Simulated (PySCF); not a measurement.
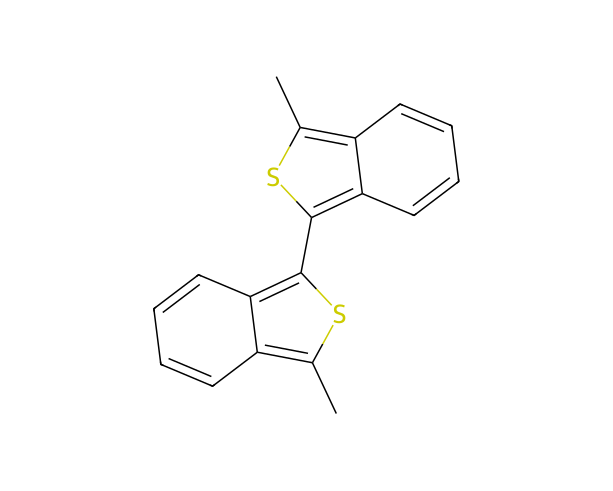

Source: calculation with PySCF.

Skeletal drawing of a molecule.

Q: Write the SMILES.

A: Cc1sc(-c2sc(C)c3ccccc23)c2ccccc12

Q: What is the molecular formula?

A: C18H14S2.

Time and hardware: the PySCF run behind this (34 atoms in its input) took 3.6 min of wall time on one thread of Arm Neoverse N1, with a peak memory of 0.6 GiB. The host was shared with other jobs, which can slow a run.
